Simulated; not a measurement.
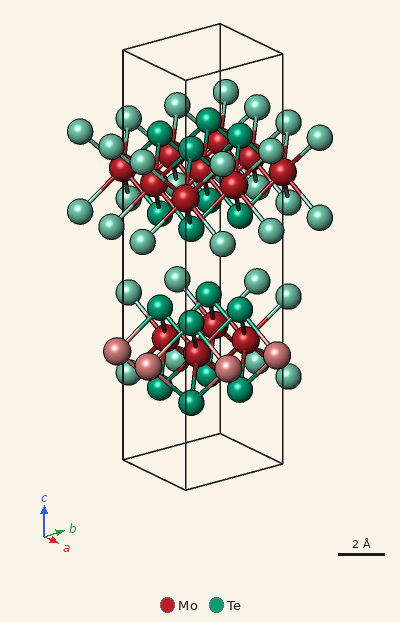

**Figure 1.** The structure (ball-and-stick view of the 2 × 2 repeat of the cell, with the vacuum cut short, seen slightly off an axis; neighbours outside the cell are drawn fainter). An atom can appear more than once, as a periodic image.

# Single-point calculation of MoTe2

The run: single-point calculation of MoTe2 (slab, 6 atoms in the cell). Method and program: DFT, PBE0, plane waves, PAW.

The run did not end well. The geometry comes from this level: r2scan-rvv10.

## The input
```yaml
crystal:
  lattice:
    - [3.538197206, 0.0, 0.0]
    - [-1.769098603, 3.064168664, 0.0]
    - [0.0, 0.0, 45.5343651168]
  atoms:
    - { symbol: Mo, position: [0.3333333333, 0.6666666667, 0.2216932716] }
    - { symbol: Te, position: [0.6666666667, 0.3333333333, 0.2611385503] }
    - { symbol: Te, position: [0.6666666667, 0.3333333333, 0.1822904957] }
    - { symbol: Mo, position: [0.0, 0.0, 0.3932269085] }
    - { symbol: Te, position: [0.6666666667, 0.3333333333, 0.4326296844] }
    - { symbol: Te, position: [0.6666666667, 0.3333333333, 0.3537816298] }
  periodic: [true, true, false]
kpoints:
  mp_grid: { grid: [6, 6, 1] }
  band_path:
    path: [[0.0, 0.0, 0.0], [0.5, 0.0, 0.0], [0.3333333333, 0.3333333333, 0.0]]
    npoints: 1
hamiltonian:
  xc: pbe0
scf:
  occupations: { method: fixed }
  n_extra_bands: 5
output:
  forces: true
  stress: true
  eigenvalues: true
```

Hardware: 4 threads of Arm Neoverse V1, 24 GiB of memory available, shared host.

Command:
```bash
dft run input.yaml --threads 4 --pin off --max-ram 5529MiB --backend cpu --events-out ev --progress --plain --runs-dir out
```

## The program's output
```
Warning: crystal.periodic: the lattice vector that does not repeat stood 0.000° off the slab's normal, 45.534 Å along it as the deck builds it. The run solves the slab on a vector along the normal, 46.598 Å long, with every atom where it was (on the deck's vector they left 34.14 Å outside them, and the widest stretch free of ions among them is 4.22 Å). A fractional position that the run reports is one of the run's cell, which starts as this one, and not of the deck's: it goes into a deck with that cell's vectors. The slab on that cell runs as it stands in a deck that lists each atom with its symbol and moment, types crystal.periodic and leaves out crystal.checkpoint, crystal.saddle_side, crystal.structure_sha256, crystal.space_group, crystal.setting, crystal.reduce_to_primitive, crystal.supercell, crystal.defects and each atom's wyckoff. Where those keys changed the vectors of the plane, lay the indices of each lattice_plane and lattice_line anew on these rows. Along the normal they count this vector already. An outside_sphere can name other atoms there (type this run's as sites). In the order of the run's atom list the slab is: crystal.lattice: [[3.538197206, 0.0, 0.0], [-1.769098603, 3.064168664, 0.0], [0.0, -0.0, 46.59807204261858]]; position: [0.33333333330000003, 0.6666666667000001, 0.21663261870018424]; position: [0.6666666666999999, 0.3333333333, 0.2551774692428635]; position: [0.6666666666999999, 0.3333333333, 0.17812930073447333]; position: [0.0, 0.0, 0.38425061039034597]; position: [0.6666666666999999, 0.3333333333, 0.42275392835605685]; position: [0.6666666666999999, 0.3333333333, 0.3457057598476667];
Warning: output.stress: scf.convergence.dr2_threshold = 1e-7 eV (the SCF's general default) is looser than the 6e-10 eV advised for a printed stress (1e-10 eV for each atom of the cell: 6). What an SCF threshold leaves in a stress goes as its square root, and in the free energy as the threshold itself, and one threshold admits the most on a small cell: of the crystals measured, under no hybrid functional and no lock of the moments, on runs that ended without the residual-converged pass, on stresses that held no estimate of that error, the worst erred by over 100 MPa in a component at 1e-7 eV an atom and by under 5 at 1e-10. Set scf.convergence.dr2_threshold to 6e-10 eV or tighter. The threshold is an SCF's pass mark: one that does not reach it within its budget of iterations ends unconverged, or closes short of it on a stop that the run arms, and scf.convergence.dr2_threshold's page says what that costs each kind of run
Warning: output.stress: scf.exx.energy_threshold = 1e-6 eV is looser than the 6e-8 eV advised for a stress under a hybrid functional (1e-8 eV for each atom of the cell: 6). Every SCF of the exchange loop can meet its threshold on dr2 while the loop round them stops early: no threshold on dr2 bounds what that leaves in the stress. Set scf.exx.energy_threshold to 6e-8 eV or tighter. The threshold is the loop's pass mark: a loop that does not reach it within its budget of cycles ends unconverged, and scf.exx.energy_threshold's page has the law
crystal.periodic: the lattice vector that does not repeat stood 0.000° off the slab's normal, 45.534 Å along it as the deck builds it. The run solves the slab on a vector along the normal, 46.598 Å long, with every atom where it was (on the deck's vector they left 34.14 Å outside them, and the widest stretch free of ions among them is 4.22 Å). A fractional position that the run reports is one of the run's cell, which starts as this one, and not of the deck's: it goes into a deck with that cell's vectors. The slab on that cell runs as it stands in a deck that lists each atom with its symbol and moment, types crystal.periodic and leaves out crystal.checkpoint, crystal.saddle_side, crystal.structure_sha256, crystal.space_group, crystal.setting, crystal.reduce_to_primitive, crystal.supercell, crystal.defects and each atom's wyckoff. Where those keys changed the vectors of the plane, lay the indices of each lattice_plane and lattice_line anew on these rows. Along the normal they count this vector already. An outside_sphere can name other atoms there (type this run's as sites). In the order of the run's atom list the slab is: crystal.lattice: [[3.538197206, 0.0, 0.0], [-1.769098603, 3.064168664, 0.0], [0.0, -0.0, 46.59807204261858]]; position: [0.33333333330000003, 0.6666666667000001, 0.21663261870018424]; position: [0.6666666666999999, 0.3333333333, 0.2551774692428635]; position: [0.6666666666999999, 0.3333333333, 0.17812930073447333]; position: [0.0, 0.0, 0.38425061039034597]; position: [0.6666666666999999, 0.3333333333, 0.42275392835605685]; position: [0.6666666666999999, 0.3333333333, 0.3457057598476667];
scf.n_extra_bands = 5 over 46 filled bands (N_el = 92.0): the run solves 51 bands
Engine: dft, aarch64-unknown-linux-gnu
Pseudopotentials: kind: paw
Pseudopotential: Mo, paw, valence charge 14, recommended cutoff 420 eV (normal), Mo.paw
Pseudopotential: Te, paw, valence charge 16, recommended cutoff 420 eV (normal), Te.paw
Functional definition: PBE0
  parameter a = 0.25
  parameter kappa = 0.804
  parameter beta = 0.06672455060314922
  exchange = (1 - a)*pbe_x(kappa = kappa, mu = beta*pi^2/3) + a*exact_x
  correlation = pbe_c(beta = beta)
davidson cushion auto → on  (no smearing: the cushion is to keep the highest requested band from converging to the state above it; pin scf.eigensolver.cushion to override)
Crystal: 6 atoms, lattice volume = 505.199 Å³
Basis set: ecut = 420 eV, 9773 PW (Γ), exchange–correlation on 48×48×640 points (8 copies of the dense FFT grid, shifted against one another)
Bands: 51, of which v1, the nominal top of the filled ones, is band 46 counted from 1 (45 counted from 0)
Symmetry: 12 space group operations
Space group: P-3m1 (ITA 164), of the structure as read, at distance tolerance 8.0e-5 Å
k-points: 7 of 36
Non-local potential: Mo, projectors of the file, l = 0: 3, l = 1: 2, l = 2: 2, l = 3: 1
Non-local potential: Te, projectors of the file, l = 0: 2, l = 1: 2, l = 2: 2, l = 3: 2
PAW form: soft (Blöchl's): semilocal exchange-correlation on the pseudo side does not see the compensation charge
PAW frozen core: Mo, regenerated for the run's functional, and the local potential with it (the file was generated under x = pbe(κ = 0.804, μ = 0.2195149727645171), c = pbe(β = 0.06672455060314922))
PAW frozen core: Te, regenerated for the run's functional, and the local potential with it (the file was generated under x = pbe(κ = 0.804, μ = 0.2195149727645171), c = pbe(β = 0.06672455060314922))
PAW one-centre angular grid: Mo, 590 points (default); XC on 64 Gauss nodes
PAW one-centre angular grid: Te, 590 points (default); XC on 64 Gauss nodes
Initial density: superposition of atomic densities (neutral atoms: chi_scale 0, normalization atom), corrected by the library's trained network
Initial wavefunctions: pseudopotential atomic-orbital guess
Functional: x = pbe(κ = 0.804, μ = 0.2195149727645171), c = pbe(β = 0.06672455060314922), warm-up for x = 0.75 pbe(κ = 0.804, μ = 0.2195149727645171) + 0.25 exact, c = pbe(β = 0.06672455060314922)
SCF iter   1: F=—  HF=-37833.415118 eV  |F-HF|=—  |Δ(HF+E_count)|=         —  Δρ=2.67e-3  dr2=6.71e-2  ethr=1.77e-3  ⟨swp⟩=6.0  Hψ=1508  notcnv=0
preconditioner: auto → none  [insulator: Δε(μ)=1.108 eV  Ē_g=6.213 eV  n_scr=36 (ndim 8)  ℏωp=9.9 eV  f_vac=0.675]
SCF iter   2: F=—  HF=-37833.543889 eV  |F-HF|=—  |Δ(HF+E_count)|=   1.29e-1  Δρ=3.85e-3  dr2=1.49e0  ethr=7.29e-5  ⟨swp⟩=5.3  Hψ=1130  notcnv=0
SCF iter   3: F=—  HF=-37833.429138 eV  |F-HF|=—  |Δ(HF+E_count)|=   1.15e-1  Δρ=1.25e-3  dr2=2.28e-2  ethr=7.29e-5  ⟨swp⟩=4.3  Hψ=950  notcnv=0
SCF iter   4: F=—  HF=-37833.431527 eV  |F-HF|=—  |Δ(HF+E_count)|=   2.39e-3  Δρ=4.47e-4  dr2=2.75e-3  ethr=2.48e-5  ⟨swp⟩=3.0  Hψ=809  notcnv=0
SCF iter   5: F=—  HF=-37833.431831 eV  |F-HF|=—  |Δ(HF+E_count)|=   3.04e-4  Δρ=4.46e-4  dr2=3.23e-3  ethr=2.99e-6  ⟨swp⟩=3.9  Hψ=890  notcnv=0
SCF iter   6: F=—  HF=-37833.431575 eV  |F-HF|=—  |Δ(HF+E_count)|=   2.56e-4  Δρ=1.82e-4  dr2=4.37e-4  ethr=2.99e-6  ⟨swp⟩=2.0  Hψ=791  notcnv=0
iter 7 solved again at ethr=1.00e-8 eV; its pass at ethr=4.75e-7 eV (dr2=9.23e-6 eV) is discarded
SCF iter   7: F=-37833.431568 eV  HF=-37833.431571 eV  |F-HF|=2.87e-6  |Δ(HF+E_count)|=   3.94e-6  Δρ=3.28e-5  dr2=7.39e-6  ethr=1.00e-8  ⟨swp⟩=4.0  Hψ=1827  notcnv=0
eigensolver tolerance schedule: the retry pair's looser diagonalisation over-reported the residual by 0.25 of it (diagonalisation noise at 0.26 of the residual, at the tolerance the schedule requests for it); recorded, not acted on — ethr = c·dr2/N_el stays at c = 1.0e-1
SCF 1 stopped early in 7 iterations: F = -37833.431568 eV  dr2 = 7.39e-6
  greatest PAW one-centre occupation: 0.998 electrons in one spin orbital (limit 2), on the Mo atom at site 3 (counted from 0), in its partial waves of l = 0
Initial density: handed on by an earlier stage of this run
Initial wavefunctions: those handed on with the density
Functional: x = 0.75 pbe(κ = 0.804, μ = 0.2195149727645171) + 0.25 exact, c = pbe(β = 0.06672455060314922)
Frozen-core exchange: fock
SCF iter   1: F=—  HF=-37850.932940 eV  |F-HF|=—  |Δ(HF+E_count)|=         —  Δρ=5.21e-3  dr2=2.89e-1  ethr=8.03e-8  ⟨swp⟩=9.9  Hψ=2194  notcnv=0
preconditioner: auto → none  [insulator: Δε(μ)=2.184 eV  Ē_g=8.079 eV  n_scr=36 (ndim 8)  ℏωp=9.9 eV  f_vac=0.674]
SCF iter   2: F=—  HF=-37851.020321 eV  |F-HF|=—  |Δ(HF+E_count)|=   8.74e-2  Δρ=6.81e-3  dr2=9.41e-1  ethr=8.03e-8  ⟨swp⟩=7.9  Hψ=2083  notcnv=0  defer=1  recentre
SCF iter   3: F=—  HF=-37850.888970 eV  |F-HF|=—  |Δ(HF+E_count)|=   1.31e-1  Δρ=2.42e-3  dr2=5.43e-2  ethr=8.03e-8  ⟨swp⟩=7.6  Hψ=2037  notcnv=0  defer=2
SCF iter   4: F=—  HF=-37850.906538 eV  |F-HF|=—  |Δ(HF+E_count)|=   1.76e-2  Δρ=1.31e-3  dr2=1.68e-2  ethr=8.03e-8  ⟨swp⟩=5.9  Hψ=1652  notcnv=0
SCF iter   5: F=—  HF=-37850.903555 eV  |F-HF|=—  |Δ(HF+E_count)|=   2.98e-3  Δρ=3.41e-4  dr2=9.68e-4  ethr=8.03e-8  ⟨swp⟩=5.1  Hψ=1409  notcnv=0
SCF iter   6: F=—  HF=-37850.906727 eV  |F-HF|=—  |Δ(HF+E_count)|=   3.17e-3  Δρ=4.32e-4  dr2=3.01e-3  ethr=8.03e-8  ⟨swp⟩=5.0  Hψ=1259  notcnv=0
SCF iter   7: F=—  HF=-37850.906247 eV  |F-HF|=—  |Δ(HF+E_count)|=   4.79e-4  Δρ=2.42e-5  dr2=2.06e-5  ethr=8.03e-8  ⟨swp⟩=4.9  Hψ=1122  notcnv=0
SCF iter   8: F=—  HF=-37850.906362 eV  |F-HF|=—  |Δ(HF+E_count)|=   1.15e-4  Δρ=3.73e-5  dr2=1.57e-5  ethr=2.52e-9  ⟨swp⟩=4.9  Hψ=1201  notcnv=0
SCF iter   9: F=-37850.906359 eV  HF=-37850.906359 eV  |F-HF|=3.66e-8  |Δ(HF+E_count)|=   2.96e-6  Δρ=3.00e-6  dr2=9.86e-7  ethr=2.52e-9  ⟨swp⟩=3.9  Hψ=971  notcnv=0
SCF 2 stopped early in 9 iterations: F = -37850.906359 eV  dr2 = 9.86e-7
  Residual-converged pass: ⟨swp⟩=5.0  Hψ=1225  notcnv=0  max |occ|·‖R‖ = 6.4e-6 eV (tolerance 6.7e-6 eV)  dr2=9.86e-7  dr2_onsite=3.58e-9  max |Δocc| = 0.0e0
hybrid outer 1: dexx = +3.685e-2 eV, tail = 2.75e-4 eV
Frozen-core exchange: fock
SCF iter   1: F=—  HF=-37850.906587 eV  |F-HF|=—  |Δ(HF+E_count)|=         —  Δρ=3.04e-5  dr2=8.05e-6  ethr=1.49e-6  ⟨swp⟩=2.3  Hψ=793  notcnv=0
preconditioner: auto → none  [insulator: Δε(μ)=2.173 eV  Ē_g=7.990 eV  n_scr=36 (ndim 8)  ℏωp=9.9 eV  f_vac=0.674]
SCF iter   2: F=—  HF=-37850.906587 eV  |F-HF|=—  |Δ(HF+E_count)|=   4.24e-7  Δρ=1.37e-5  dr2=1.55e-6  ethr=7.58e-9  ⟨swp⟩=4.1  Hψ=1194  notcnv=0
SCF iter   3: F=—  HF=-37850.906591 eV  |F-HF|=—  |Δ(HF+E_count)|=   3.66e-6  Δρ=6.39e-6  dr2=3.43e-7  ethr=6.51e-10  ⟨swp⟩=4.6  Hψ=1100  notcnv=0  defer=1
SCF iter   4: F=—  HF=-37850.906591 eV  |F-HF|=—  |Δ(HF+E_count)|=   3.41e-7  Δρ=2.33e-6  dr2=3.91e-8  ethr=2.84e-10  ⟨swp⟩=4.3  Hψ=905  notcnv=0  defer=1
SCF iter   5: F=—  HF=-37850.906591 eV  |F-HF|=—  |Δ(HF+E_count)|=   5.93e-8  Δρ=1.18e-6  dr2=1.01e-8  ethr=3.21e-11  ⟨swp⟩=5.1  Hψ=994  notcnv=0  defer=1
SCF iter   6: F=—  HF=-37850.906591 eV  |F-HF|=—  |Δ(HF+E_count)|=   1.40e-9  Δρ=3.53e-7  dr2=2.35e-9  ethr=9.12e-12  ⟨swp⟩=3.1  Hψ=837  notcnv=0  defer=1
SCF iter   7: F=—  HF=-37850.906591 eV  |F-HF|=—  |Δ(HF+E_count)|=   1.13e-8  Δρ=4.52e-7  dr2=9.43e-9  ethr=2.41e-12 (applied; sched 1.00e-12)  ⟨swp⟩=6.4  Hψ=1038  notcnv=0
SCF iter   8: F=—  HF=-37850.906591 eV  |F-HF|=—  |Δ(HF+E_count)|=   1.32e-8  Δρ=1.05e-6  dr2=1.25e-7  ethr=2.83e-12 (applied; sched 1.00e-12)  ⟨swp⟩=4.9  Hψ=1243  notcnv=0  recentre
SCF iter   9: F=-37850.906591 eV  HF=-37850.906591 eV  |F-HF|=2.33e-10  |Δ(HF+E_count)|=   1.41e-8  Δρ=3.84e-8  dr2=3.84e-10  ethr=2.70e-12 (applied; sched 1.00e-12)  ⟨swp⟩=4.7  Hψ=1198  notcnv=0
SCF 3 converged in 9 iterations: F = -37850.906591 eV  dr2 = 3.84e-10
  Residual-converged pass: ⟨swp⟩=3.4  Hψ=841  notcnv=0  max |occ|·‖R‖ = 7.6e-7 eV (tolerance 7.7e-7 eV)  dr2=3.84e-10  dr2_onsite=4.40e-13  max |Δocc| = 0.0e0
```

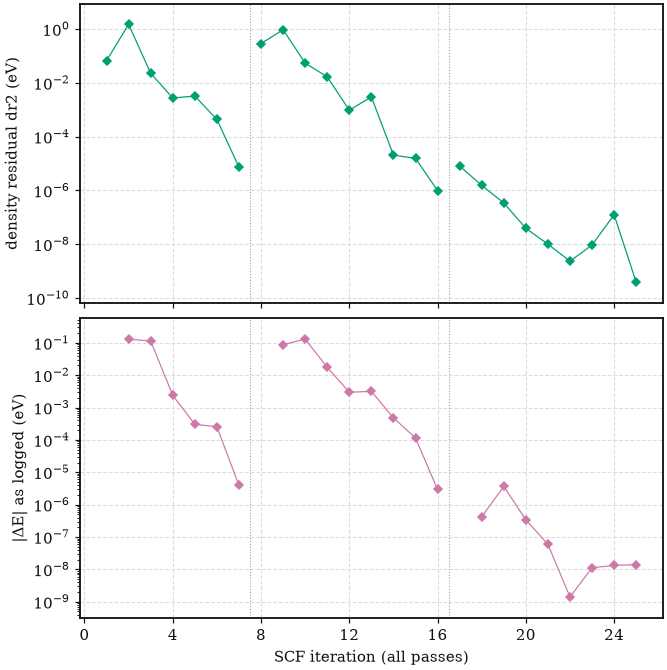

**Figure 2.** Convergence of the self-consistent field: density residual dr2 and size of the energy change against the SCF iteration. The run starts with a semilocal functional; after that each stretch between dotted lines is one SCF of the hybrid functional between two exact rebuilds of the exchange operator by the outer loop. Early passes are stopped at a loose threshold. The passes take 7, 9 and 9 iterations.

```
hybrid outer 2: dexx = +7.020e-6 eV, tail = 6.93e-8 eV, Δε = 1.70e-3 eV (about 5.43e-5 eV left of the loop's levels), ΔF = 8.72e-4 eV/Å (tail 3.53e-4)
NSCF: frozen V_eff on 3 k-points
```

## What the run reported

```json
{"quantity": "outcome", "value": "stopped at the time limit"}
{"quantity": "wall time", "value": "9.6 min (CPU time 37 min)"}
{"quantity": "peak memory", "value": "4.1 GiB"}
```

## Diagnosis

The run was cut off by its time limit, so the output is incomplete. Notes on the run: the exchange loop's threshold is looser than advised for the stress; the SCF threshold is looser than advised for the printed stress.
